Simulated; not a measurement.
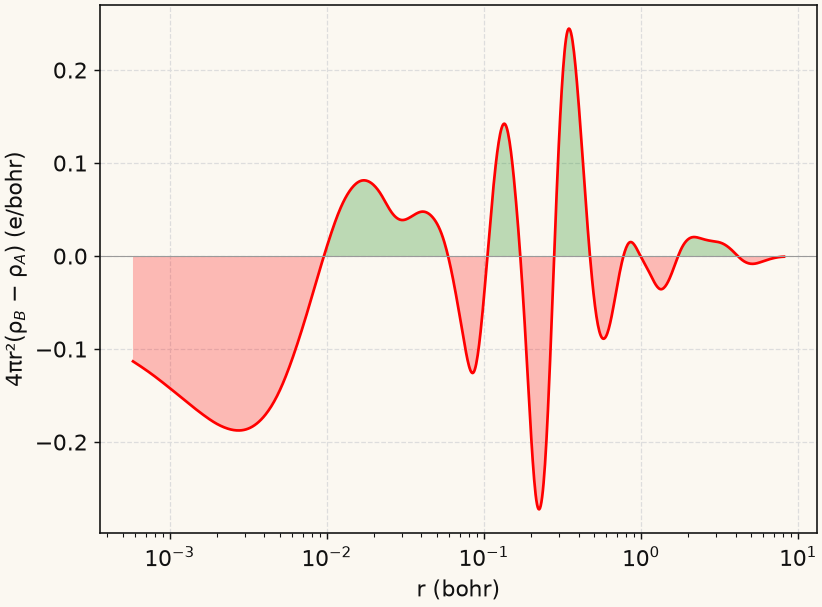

Atomic radon (Rn) in [Xe] 4f14 5d10 6s2 6p6 was computed by two methods: r2SCAN; revPBE. Both runs are scalar-relativistic, spin-polarised and spherical. Computed with the in-house radial solver.

The plot shows the radial density of run B less that of run A; on the logarithmic r axis, areas aren't charges.

A is revPBE and B is r2SCAN.

How do the two densities differ?

Answer. B holds 0.070 electrons more than A where the difference is positive (most at r = 0.35 bohr) and as many fewer where it is negative (most at r = 0.22 bohr), out of 86 electrons.

Of two timed runs behind this, the shorter took 0.37 s of wall time and the longer 0.49 s, on one thread (processor not recorded).
